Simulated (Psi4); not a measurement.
# ZnH2S (SMILES [SH][ZnH]): BLYP/def2-SVPD

What is the vertical singlet–triplet gap of ZnH2S at BLYP/def2-SVPD? 

Program for the calculation: Psi4 1.11.

2 further runs of the same task are left out: 1 that didn't finish, 1 set aside as unsound or not needed.

### 1 The molecule

The species is ZnH2S (4 atoms), meant as a singlet with charge 0. As SMILES, `[SH][ZnH]`. The shape is that of a PBE0-D4/def2-TZVP optimisation.

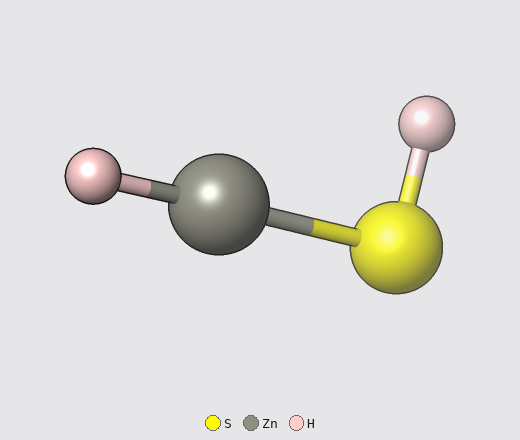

The structure, seen from a chosen angle (sulfur yellow, zinc grey, hydrogen pink).

### 2 A single-point energy at BLYP/def2-SVPD

The input, h2szn.py:

```python
import psi4

psi4.set_memory(1600000000)
psi4.set_num_threads(1)
psi4.set_output_file('h2szn.out', False)

geom = psi4.geometry("""
0 1
S     -0.14909939    -2.77562973     0.58373640
Zn    -0.64364072     1.06504964    -0.77856716
H      1.92581989    -2.16335847     1.91769407
H     -1.02801101     3.75998807    -1.76122475
units au
symmetry c1
no_reorient
no_com
""")

psi4.set_options({
    'basis': 'def2-SVPD',
    'puream': True,
    'e_convergence': 1e-09,
    'd_convergence': 1e-08,
    'scf_type': 'pk',
    'dft_radial_points': 99,
    'dft_spherical_points': 590,
})

e, wfn = psi4.energy("blyp", return_wfn=True)
psi4.oeprop(wfn, "DIPOLE", "QUADRUPOLE", "WIBERG_LOWDIN_INDICES")
print(f'total energy {e:.8f} hartree = {e * 27.211386:.5f} eV')
```

Run with:

```console
$ python h2szn.py
```

h2szn.out:

```text
[...]
  Running in c1 symmetry.
[...]
  Nuclear repulsion =  142.095423634156958
[...]
  Multiplicity = 1
[...]
  Nalpha       = 24
  Nbeta        = 24
[...]
    Number of basis functions: 77
[...]
   @RKS iter   1: -2176.33245610580661   -7.59568e-01   3.10311e-02 DIIS/ADIIS
[...]
   @RKS iter  14: -2178.50740790669488    3.18323e-12   7.81978e-10 DIIS
[...]
    Orbital Energies [Eh]
    ---------------------
    Doubly Occupied:
       1A   -345.872701     2A    -88.095653     3A    -41.736715
       4A    -36.829094     5A    -36.828655     6A    -36.828447
       7A     -7.670034     8A     -5.705447     9A     -5.701746
      10A     -5.697089    11A     -4.641337    12A     -3.079493
      13A     -3.078369    14A     -3.077681    15A     -0.646303
      16A     -0.457637    17A     -0.441259    18A     -0.438343
      19A     -0.435603    20A     -0.435385    21A     -0.354141
      22A     -0.309836    23A     -0.260215    24A     -0.221157
[...]
  @RKS Final Energy: -2178.50740790669488
   => Energetics <=
    Nuclear Repulsion Energy =            142.0954236341569583
    One-Electron Energy =               -3314.6351745582755939
    Two-Electron Energy =                1091.5697419633563641
    DFT Exchange-Correlation Energy =     -97.5373989459325230
    Empirical Dispersion Energy =           0.0000000000000000
    VV10 Nonlocal Energy =                  0.0000000000000000
    Total Energy =                      -2178.5074079066948798
[...]
 Multipole Moments:
 ------------------------------------------------------------------------------------
     Multipole            Electronic (a.u.)      Nuclear  (a.u.)        Total (a.u.)
 ------------------------------------------------------------------------------------
 L = 1.  Multiply by 2.5417464519 to convert [e a0] to [Debye]
 Dipole X            :         20.9393690          -20.7970030            0.1423661
 Dipole Y            :         11.2822306          -10.8619569            0.4202738
 Dipole Z            :         13.8531637          -13.8607631           -0.0075994
 Magnitude           :                                                    0.4437971
 L = 2.  Multiply by 1.3450342976 to convert [e a0^2] to [Debye ang]
 Quadrupole XX       :        -38.0952980           17.5494802          -20.5458178
 Quadrupole XY       :         22.1607407          -21.9753122            0.1854285
[...]
```

On the terminal:

```text
total energy -2178.50740791 hartree = -59280.20598 eV
```

Wall time 9.3 s (1 thread of Intel Xeon Platinum 8259CL at 2.50GHz (Skylake/Cascade Lake), shared host); peak memory 0.69 GiB.

### 3 The triplet at the same level

The input, h2szn.inp:

```
memory 1600 MB

molecule geom {
  0 3
  S     -0.078900    -1.468800     0.308900
  Zn    -0.340600     0.563600    -0.412000
  H      1.019100    -1.144800     1.014800
  H     -0.544000     1.989700    -0.932000
  symmetry c1
  no_reorient
  no_com
}

set {
  reference uks
  puream true
  e_convergence 1e-09
  d_convergence 1e-08
  scf_type pk
  dft_radial_points 99
  dft_spherical_points 590
  maxiter 200
}

e_tot = energy("blyp/def2-SVPD")
print_variables()
```

Run with:

```console
$ psi4 h2szn.inp h2szn.out -n 1
```

h2szn.out:

```text
[...]
  Running in c1 symmetry.
[...]
  Nuclear repulsion =  142.095423397172056
[...]
  Multiplicity = 3
[...]
  Nalpha       = 25
  Nbeta        = 23
[...]
    Number of basis functions: 77
[...]
   @UKS iter   1: -2176.01462598814578   -4.41738e-01   3.13300e-02 DIIS/ADIIS
[...]
   @UKS iter  25: -2178.31952997796770   -3.63798e-12   5.39629e-09 DIIS
[...]
   @S^2 Observed:                2.002933994E+00
[...]
    Orbital Energies [Eh]
    ---------------------
    Alpha Occupied:
       1A   -345.879078     2A    -88.193240     3A    -41.743841
       4A    -36.836241     5A    -36.836119     6A    -36.834733
       7A     -7.768017     8A     -5.807988     9A     -5.799071
      10A     -5.794296    11A     -4.649385    12A     -3.087937
      13A     -3.087422    14A     -3.084119    15A     -0.736860
      16A     -0.473977    17A     -0.452872    18A     -0.451913
      19A     -0.442486    20A     -0.442256    21A     -0.411063
      22A     -0.349189    23A     -0.335356    24A     -0.286143
      25A     -0.074900
    Alpha Virtual:
[...]
  @UKS Final Energy: -2178.31952997796770
   => Energetics <=
    Nuclear Repulsion Energy =            142.0954233971720555
    One-Electron Energy =               -3312.8083540411944341
    Two-Electron Energy =                1089.8834727357098018
    DFT Exchange-Correlation Energy =     -97.4900720696551701
    Empirical Dispersion Energy =           0.0000000000000000
    VV10 Nonlocal Energy =                  0.0000000000000000
    Total Energy =                      -2178.3195299779677043
[...]
 Multipole Moments:
 ------------------------------------------------------------------------------------
     Multipole            Electronic (a.u.)      Nuclear  (a.u.)        Total (a.u.)
 ------------------------------------------------------------------------------------
 L = 1.  Multiply by 2.5417464519 to convert [e a0] to [Debye]
 Dipole X            :         21.1586508          -20.7970029            0.3616479
 Dipole Y            :         10.7305744          -10.8619568           -0.1313824
 Dipole Z            :         14.1557809          -13.8607632            0.2950177
 Magnitude           :                                                    0.4848566
[...]
```

It took 23 s on 1 thread of Intel Xeon Platinum 8259CL at 2.50GHz (Skylake/Cascade Lake), shared host; peak memory 0.69 GiB.

### 4 Outcome

At BLYP/def2-SVPD:

| quantity | value |
| --- | --- |
| singlet: total energy | -2178.50741 Eh |
| singlet: dipole moment | 1.13 D |
| singlet: HOMO energy | -6.02 eV |
| singlet: LUMO energy | -1.47 eV |
| singlet: HOMO–LUMO gap | 4.55 eV |
| triplet: total energy | -2178.31953 Eh |
| triplet: dipole moment | 1.23 D |
| triplet: HOMO energy (highest over α and β) | -2.04 eV |
| triplet: ⟨S²⟩ | 2.003 |
| vertical energy of the triplet above the singlet | 5.112 eV |

In words: At this shape the triplet lies 5.11 eV (118 kcal/mol) above the singlet.
